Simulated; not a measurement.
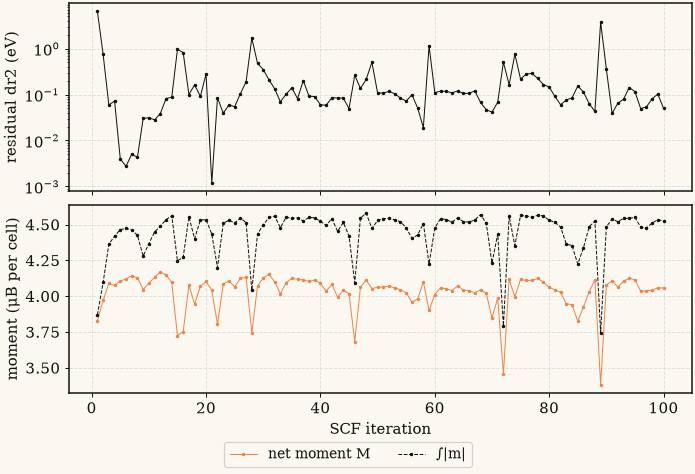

The plot shows the SCF iterations of a calculation: density residual dr2, magnetic moments. dr2 is the charge part; the magnetisation has a residual of its own.

Li₄Mo (5 atoms in the cell), run with an electronic-structure code.

```
crystal:
  lattice:
    - [-3.1865061244, 3.1865061244, 3.1865061244]
    - [3.1865061244, -3.1865061244, 3.1865061244]
    - [3.1865061244, 3.1865061244, -3.1865061244]
  atoms:
    - { symbol: Li, position: [0.5, 0.5, 0.5] }
    - { symbol: Li, position: [0.5, 0.0, 0.0] }
    - { symbol: Li, position: [0.0, 0.0, 0.5] }
    - { symbol: Li, position: [0.0, 0.5, 0.0] }
    - { symbol: Mo, position: [0.0, 0.0, 0.0], spin: 3.24 }
basis:
  ecutwfc: 420
  ecutrho_ratio: 9
kpoints:
  mp_grid: { grid: [8, 8, 8] }
hamiltonian:
  xc: pbe
  hubbard: { sites: [{ species: Mo, l: d, u_eff: 3.0 }], double_counting: amf }
scf:
  occupations: { method: gaussian, width: 0.1 }
  n_extra_bands: 32
output:
  forces: true
  eigenvalues: true
  stress: true
magnetization:
  spin_polarized: true
relax:
  adjacent_minimum: "off"
  f_tol: 0.01
  max_steps: 80
  cell: { stress_tol: 0.05 }
```

Run as:
```bash
dft run input.yaml --threads 1 --pin off --max-ram 2560MiB --backend cpu --events-out ev --progress --plain --runs-dir out
```

### Did the calculation converge?

It was still iterating, at step 100, when the time limit ended it. The residual wanders between about 0.04 and 4 over the last 15 steps, with no lasting fall. The program keeps the magnetisation out of the quasi-Newton mixer until iteration 5 and then restarts the mixer with it. From the first spectrum the program read the system as a metal and chose the Kerker preconditioner.

### What is the residual at the start and at the end?

It starts near 6 and ends near 0.05 eV.

### How do the moments develop?

The net moment goes from 3.8 to 4.1 μB per cell, though in an unconverged run this needn't be final.

Run time: the run behind this (5 atoms in its input) was stopped at its time limit after 1.9 min of wall time on one thread of Arm Neoverse V1, with a peak memory of 0.73 GiB. The host was shared, so the time is rough. The program was a development build.
